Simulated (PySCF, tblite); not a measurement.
# C4H5BrF3 radical: geometry, infrared bands and EPR parameters

Aim: predict the infrared bands and EPR parameters of C4H5BrF3 radical (`C[C@](F)(Br)C[C](F)F`).

Computed with tblite 0.8.0 and PySCF 2.14.0, with density-fitted response routines of our own, on a single molecule in the gas phase. Atoms are numbered from 0 throughout.

## 1. The molecule as given

13 atoms, charge 0, multiplicity 2; geometry from: force field or distance geometry start.

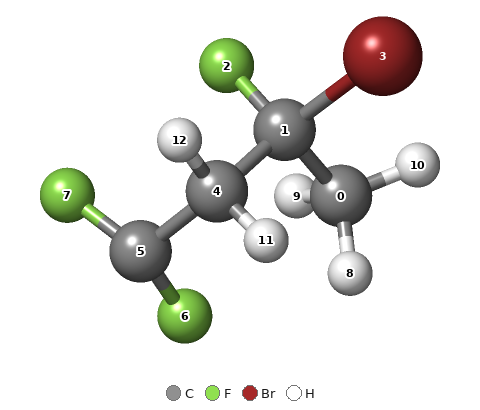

As it starts; carbon grey, fluorine green, bromine red, hydrogen white, atoms numbered; sticks join atoms by distance.

## 2. Geometry optimisation with GFN2-xTB

What the job is given:

```
{"job": {"kind": "relax", "xc": "GFN2-xTB", "basis": "xTB"}, "charge": 0, "multiplicity": 2}
C     -1.190800    -0.616700    -0.444400
C     -0.478600     0.134900     0.673900
F     -0.060200    -0.863800     1.571700
Br    -1.767900     1.317900     1.489000
C      0.719800     0.866800     0.145700
C      1.734500    -0.026200    -0.521900
F      1.195100    -0.702900    -1.578000
F      2.409000    -0.855800     0.332100
H     -1.017100    -0.131000    -1.433200
H     -0.783700    -1.632400    -0.431600
H     -2.283500    -0.557500    -0.255300
H      0.334700     1.634900    -0.555900
H      1.184200     1.432300     0.990100
```

The run is started by

```console
> OMP_NUM_THREADS=1 python probes_run.py task.json out
```

This one command runs all jobs of the session in turn.

The log of the run:

```text
step      E/eV     max force
  0    -797.49353    2.131
  1    -797.69014    0.929
  2    -797.77413    0.578
  3    -797.81529    0.556
  4    -797.85287    0.596
  5    -797.87912    0.518
  6    -797.89613    0.289
  7    -797.90561    0.240
  8    -797.91164    0.237
  9    -797.91729    0.258
 10    -797.92222    0.187
 11    -797.92661    0.175
 12    -797.93126    0.194
 13    -797.93681    0.311
 14    -797.94299    0.299
 15    -797.94782    0.192
 16    -797.95064    0.145
 17    -797.95283    0.174
 18    -797.95533    0.231
 19    -797.95802    0.187
 20    -797.96026    0.118
 21    -797.96191    0.118
 22    -797.96363    0.173
 23    -797.96578    0.200
 24    -797.96780    0.132
 25    -797.96938    0.127
 26    -797.97077    0.126
 27    -797.97250    0.170
 28    -797.97478    0.165
 29    -797.97730    0.110
 30    -797.97964    0.123
 31    -797.98227    0.195
 32    -797.98596    0.278
 33    -797.98970    0.243
 34    -797.99194    0.171
 35    -797.99369    0.198
 36    -797.99511    0.127
 37    -797.99704    0.070
 38    -797.99915    0.079
 39    -798.00080    0.096
 40    -798.00169    0.095
 41    -798.00227    0.070
 42    -798.00272    0.038
 43    -798.00293    0.034
 44    -798.00307    0.025
 45    -798.00314    0.022
 46    -798.00323    0.024
 47    -798.00332    0.030
 48    -798.00344    0.038
 49    -798.00358    0.039
 50    -798.00373    0.034
 51    -798.00387    0.031
 52    -798.00399    0.032
 53    -798.00413    0.038
 54    -798.00427    0.037
 55    -798.00439    0.022
 56    -798.00449    0.026
 57    -798.00457    0.027
 58    -798.00467    0.030
 59    -798.00476    0.024
 60    -798.00483    0.016
 61    -798.00486    0.017
 62    -798.00489    0.015
 63    -798.00491    0.014
 64    -798.00495    0.013
 65    -798.00496    0.007
```

Along the way: (not every step is listed)

```csv
step,energy from step 0 (eV),largest force (eV/Å)
0,0.0000,2.1310
1,-0.1966,0.9291
2,-0.2806,0.5783
3,-0.3218,0.5564
4,-0.3593,0.5960
5,-0.3856,0.5179
6,-0.4026,0.2893
7,-0.4121,0.2396
8,-0.4181,0.2372
13,-0.4433,0.3113
18,-0.4618,0.2313
23,-0.4723,0.1998
28,-0.4813,0.1653
33,-0.4962,0.2427
38,-0.5056,0.0792
43,-0.5094,0.0345
48,-0.5099,0.0381
53,-0.5106,0.0381
58,-0.5111,0.0301
60,-0.5113,0.0156
61,-0.5113,0.0166
62,-0.5114,0.0154
63,-0.5114,0.0136
64,-0.5114,0.0128
65,-0.5114,0.0073
```

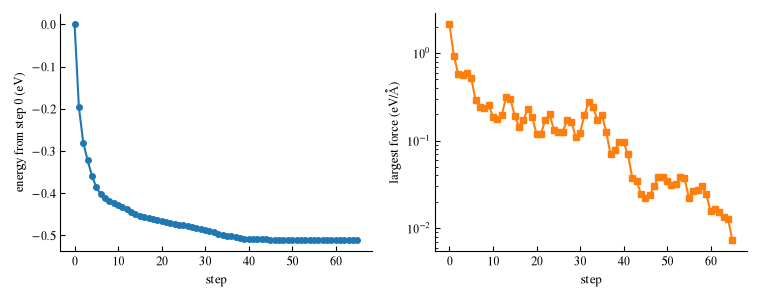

Energy and largest force along the relaxation.

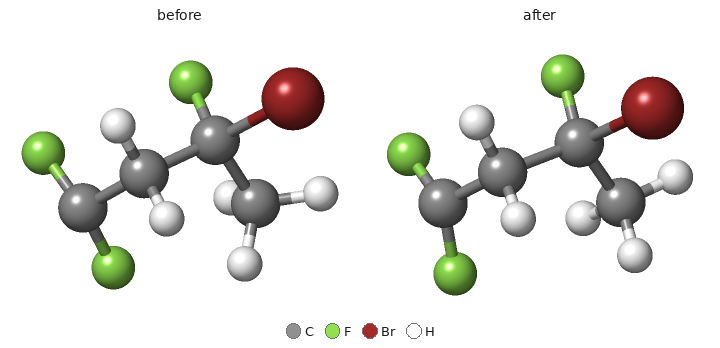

Before and after, at one scale.

Distances of close pairs at the start and the end, largest changes first:

| bond | before (Å) | after (Å) | change (Å) |
| --- | --- | --- | --- |
| C1–Br3 | 1.930 | 1.999 | +0.069 |
| C1–F2 | 1.407 | 1.356 | -0.051 |
| C1–C4 | 1.500 | 1.551 | +0.050 |
| C5–F7 | 1.368 | 1.333 | -0.035 |
| C4–C5 | 1.508 | 1.475 | -0.033 |
| C0–H8 | 1.115 | 1.087 | -0.029 |
| C5–F6 | 1.365 | 1.340 | -0.025 |
| C4–H12 | 1.117 | 1.093 | -0.024 |

The final coordinates are the input of the step that follows.

## 3. Infrared spectrum with GFN2-xTB

What the job is given:

```
{"job": {"kind": "ir", "xc": "GFN2-xTB", "basis": "xTB"}, "charge": 0, "multiplicity": 2}
C     -1.259285    -0.652466    -0.429711
C     -0.530900     0.137187     0.632376
F     -0.239281    -0.657838     1.691519
Br    -1.742941     1.558380     1.345414
C      0.764760     0.847336     0.161816
C      1.752332    -0.063139    -0.447545
F      1.518417    -0.543818    -1.676384
F      2.335600    -1.001874     0.298436
H     -1.505321    -0.013227    -1.273398
H     -0.637347    -1.477775    -0.772921
H     -2.177192    -1.065988    -0.015855
H      0.495843     1.613194    -0.566943
H      1.220925     1.320514     1.035469
```

The log of the run:

```text
mode    cm-1     km/mol
  1      30.4      2.61
  2      81.8      1.60
  3     128.7      4.75
  4     174.2      1.59
  5     204.9      0.56
  6     265.1      6.02
  7     271.7      2.33
  8     314.0      2.02
  9     364.5      0.77
 10     405.9      7.28
 11     449.4     10.36
 12     466.5     15.73
 13     643.8     18.54
 14     790.5     37.78
 15     861.8     21.03
 16     894.5      7.63
 17     945.1     35.52
 18    1060.5     14.21
 19    1070.8     48.13
 20    1140.8     74.03
 21    1194.1    272.90
 22    1246.8     45.03
 23    1268.3     41.69
 24    1291.5    228.32
 25    1400.3     36.63
 26    1410.5      9.78
 27    1453.3      5.42
 28    1474.0     12.47
 29    2980.6      8.00
 30    3005.1      7.07
 31    3031.0      3.18
 32    3041.0      4.41
 33    3056.0      8.63
```

Which atoms move in the most intense modes:

| cm⁻¹ | km/mol | atoms |
| --- | --- | --- |
| 790 | 37.8 | C4 35 %, C0 17 %, F2 16 %, C1 15 % |
| 1071 | 48.1 | H9 24 %, C1 15 %, C0 14 %, H8 11 % |
| 1141 | 74.0 | C1 48 %, H10 19 %, C0 15 % |
| 1194 | 272.9 | C1 33 %, C5 30 % |
| 1247 | 45.0 | H11 38 %, C5 27 %, H12 15 %, C1 11 % |
| 1268 | 41.7 | H12 39 %, C5 27 %, H11 20 % |
| 1292 | 228.3 | C5 42 %, C4 21 %, H12 16 % |
| 1400 | 36.6 | H8 28 %, H9 24 %, H10 21 %, C0 17 % |

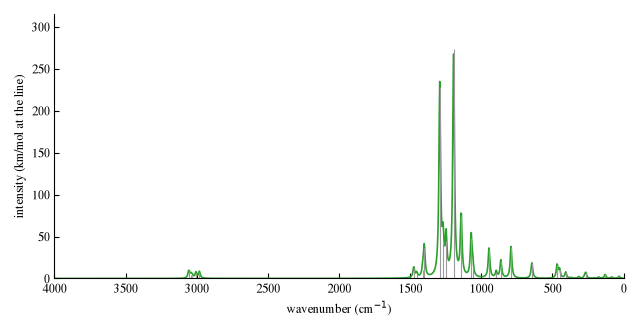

The infrared spectrum from these modes, unscaled. Lines are broadened to a width of 14 cm⁻¹ (Lorentzian).

## 4. g tensor and hyperfine couplings: B3LYP/def2-TZVP-core+pcH-1

Settings changed since step 3:

```diff
@@ -1,2 +1,2 @@
-{"job": {"kind": "ir", "xc": "GFN2-xTB", "basis": "xTB"}, "charge": 0, "multiplicity": 2}
+{"job": {"kind": "epr", "basis": "pcH-1"}, "charge": 0, "multiplicity": 2}
 C     -1.259285    -0.652466    -0.429711
```

Level: UKS B3LYP, def2-TZVP-core on Br, pcH-1 on C F H, non-relativistic, mean-field spin-orbit, GIAO.

The log of the run:

```text
UKS, coarse grid
  cycle   1  E = -3028.96673923  |g| = 1.67e+00
  cycle   2  E = -3028.78225175  |g| = 1.13e+00
  cycle   3  E = -3028.99448068  |g| = 6.67e-01
  cycle   4  E = -3029.13005658  |g| = 1.21e-01
  cycle   5  E = -3029.13346241  |g| = 2.86e-02
  cycle   6  E = -3029.13378399  |g| = 1.21e-02
  cycle   7  E = -3029.13385151  |g| = 3.08e-03
  cycle   8  E = -3029.13385550  |g| = 8.23e-04
UKS, final grid
  cycle   1  E = -3029.13396263  |g| = 7.32e-04
  cycle   2  E = -3029.13396254  |g| = 8.77e-04
  cycle   3  E = -3029.13396288  |g| = 1.37e-04
  cycle   4  E = -3029.13396289  |g| = 5.25e-05
  cycle   5  E = -3029.13396289  |g| = 2.14e-05
E = -3029.13396289 Eh   <S^2> = 0.7529 (exact 0.7500)
g shifts (ppm)      1          2          3
  rmc          -255       -255       -255
  gc             42        -32         -3
  oz_so        1337       5003       6768
  total        1124       4716       6510
hyperfine (MHz)  atom isotope    a_iso     a_fc   dipolar eigenvalues
    0   13C      -1.36      -1.37     -0.60     -0.47      1.08
    1   13C      95.64      95.54     -6.37     -5.46     11.84
    2   19F      -1.26      -1.57     -8.11     -4.83     12.94
    3  79Br      16.35      14.24    -22.47    -19.55     42.02
    4   13C      14.26      14.27     -3.93     -2.92      6.86
    5   13C     334.72     334.69    -81.09    -80.97    162.06
    6   19F     215.32     214.55   -224.42   -196.54    420.95
    7   19F     207.60     206.81   -237.05   -209.14    446.18
    8    1H       0.93       0.92     -1.96     -1.28      3.24
    9    1H      -0.80      -0.80     -2.97     -2.25      5.22
   10    1H       1.05       1.05     -1.20     -0.80      2.00
   11    1H      16.15      16.14     -6.56     -4.86     11.42
   12    1H      22.42      22.41     -6.69     -4.97     11.65
```

Run time: 3.3 min. Hardware: 1 thread of Arm Neoverse V2, shared host; peak memory 1.3 GiB.

Principal g values 2.00344, 2.00704, 2.00883; g(iso) = 2.00644, against 2.00232 for a free electron.

Mean a(iso) over the nuclei that a row names, and the largest dipolar term of the row (other rows stand at the frozen geometry):

```
     nuclei  isotope  a(iso) (MHz)  a(iso) (G, at g = 2.0023)  largest dipolar term (MHz)
         C5      13C         334.7                      119.4                       162.1
     F6, F7      19F         211.5                       75.5                       446.2
         C1      13C          95.6                       34.1                        11.8
        H12       1H          22.4                        8.0                        11.7
        Br3     79Br          16.3                        5.8                        42.0
        H11       1H          16.2                        5.8                        11.4
         C4      13C          14.3                        5.1                         6.9
         C0      13C          -1.4                       -0.5                         1.1
         F2      19F          -1.3                       -0.5                        12.9
H8, H9, H10       1H           0.4                        0.1                         5.2
```

Mulliken spin populations:

C0 0.00; C1 0.05; F2 0.00; Br3 0.03; C4 -0.05; C5 0.84; F6 0.06; F7 0.06; H8 0.00; H9 0.00; H10 0.00; H11 0.01; H12 0.01

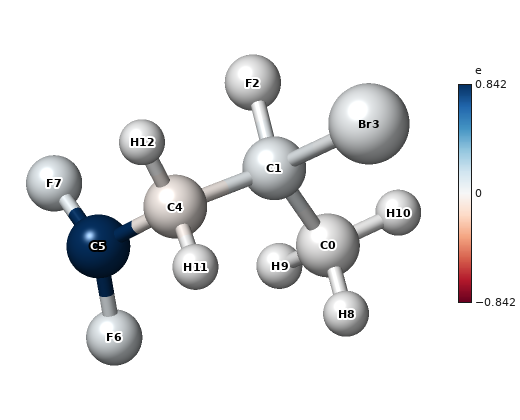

Mulliken spin populations, as colours on the atoms.

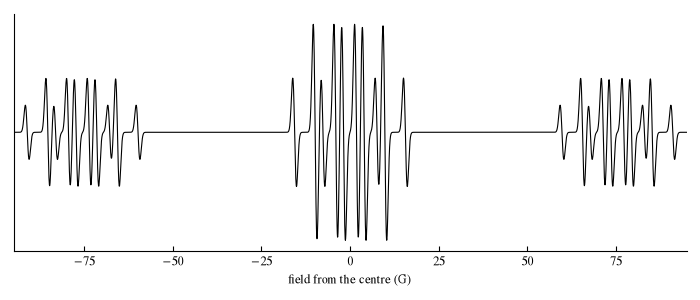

First-order isotropic spectrum (first derivative, main isotopes with spin only, couplings over 0.8 MHz, Gaussian width 0.5 G; couplings of the frozen geometry, rotation of groups not averaged beyond the rows shown).

Orbitals, density, ELF and potential are computed afterwards from the orbital file.

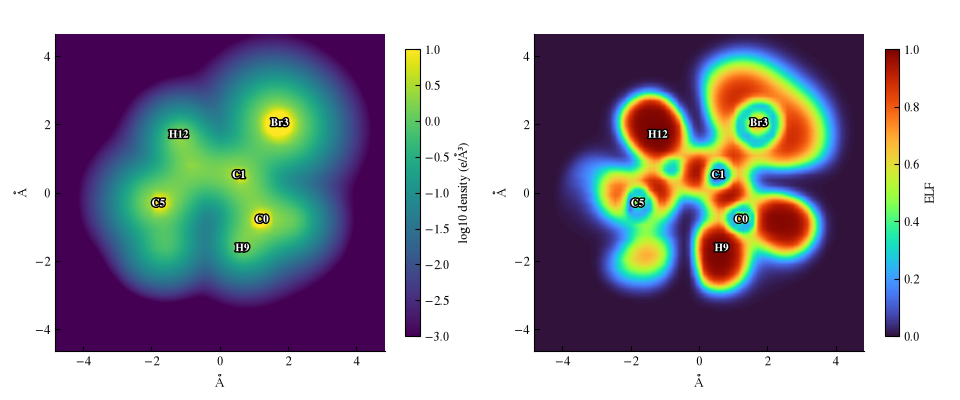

Density (left) and ELF (right) in a plane through or near 6 of the atoms.

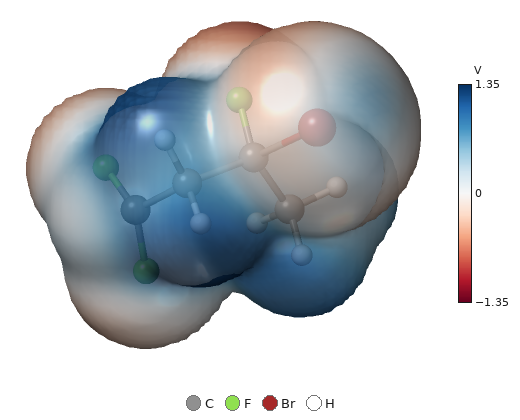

The potential that a unit positive charge feels on the 0.002 e/bohr³ surface, from -0.66 V near F2 to 1.35 V near H11.

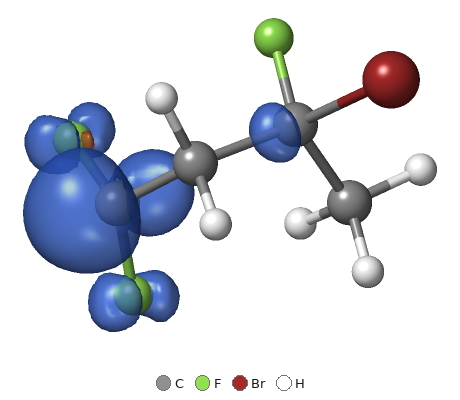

Spin density at ±0.06 e/Å³ (alpha excess blue, beta excess red).

## 5. Results

| quantity | value |
| --- | --- |
| strongest single infrared mode (GFN2-xTB) | 1194 cm⁻¹, 273 km/mol |
| zero-point energy (GFN2-xTB) | 52.1 kcal/mol |
| g(iso) (B3LYP) | 2.00644 |
| ⟨S²⟩ | 0.753 (exact 0.75) |
| largest a(iso) (averaged by class) | 13C on C5, 334.7 MHz |
| potential on the surface of density 0.002 e/bohr³, 1st and 99th percentile | -0.66 V and 1.35 V |

**Reading.** The optimisation took 65 steps and gained 0.511 eV; among the close pairs (by a distance rule), C1–Br3 changed most, from 1.930 to 1.999 Å. All 33 modes are real, so the xTB geometry is a minimum. The strongest single mode, at 1194 cm⁻¹, is spread over many atoms; the largest shares are those of C1, C5. GFN2-xTB is a fitted tight-binding method: band positions and strengths are rough. Its intensities can rank the bands wrongly. C5 carries the largest spin population, 0.84 e. The isotropic g lies 4.1 ppt above the free-electron value. The hyperfine terms hold no scalar relativity, which the heavier nuclei need. These values are for one conformer; the search (at its own cheap level) found 2 more, at 0.01, 1.37 kcal/mol (those within 0.05 may be mirror or relabelled copies), and measured spectra average over such forms.
